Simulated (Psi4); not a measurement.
## Run report: SiH$_{3}$Cl, stability calculation

The run: stability calculation of SiH$_{3}$Cl. Method and program: PBE0/3ZaPa-NR, UKS, dispersion D2 (Psi4 1.11).

The geometry comes from this level: GFN2-xTB.

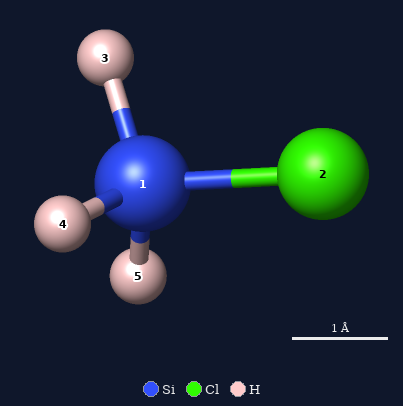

**Figure 1.** The structure as given in the input (ball-and-stick view, seen at a tilt; atoms are numbered from 1 in the order of the input).

### What the run reported

```csv
quantity,value
outcome,refused by the program
hardware,"1 thread of AMD EPYC (Zen 3), 16 GiB of memory available, shared host"
```

The program refused the input: “Stability analysis root following is only available for unrestricted Hartree-- Fock, not present UKS”

### Input file (input.in)
```
memory 1600 mb

molecule m {
  0 1
  Si     0.00054802     0.00366607    -0.24454946
  Cl     0.02020117    -0.03938189     3.55387564
  H      2.61222511     0.02118383    -1.12421697
  H     -1.32422558     2.27466334    -1.07049206
  H     -1.30872983    -2.26015024    -1.11463606
  units au
}

set reference uks
set stability_analysis follow

E = energy("pbe0-d2/3ZaPa-NR")
print_variables()
```

Command:
```bash
psi4 input.in input.out -n 1
```

### What the program printed
```
Psi4 1.11 release

psi4.driver.p4util.exceptions.ValidationError: Stability analysis root following is only available for unrestricted Hartree--Fock, not present UKS

Printing out the relevant lines from the Psithon --> Python processed input file:
      units au
    ""","m")
    core.IO.set_default_namespace("m")
    core.set_global_option("REFERENCE", "uks")
    core.set_global_option("STABILITY_ANALYSIS", "follow")
--> E = energy("pbe0-d2/3ZaPa-NR")
    print_variables()

!----------------------------------------------------------------------------------!
!                                                                                  !
!  Stability analysis root following is only available for unrestricted Hartree--  !
!     Fock, not present UKS                                                        !
!                                                                                  !
!----------------------------------------------------------------------------------!

    Psi4 run time: 0:00:00.11
```

Time and hardware: the Psi4 run behind this (5 atoms in its input) lasted 1.4 s of wall time on one thread of AMD EPYC 7R43 (Zen 3). The machine was shared with other jobs.
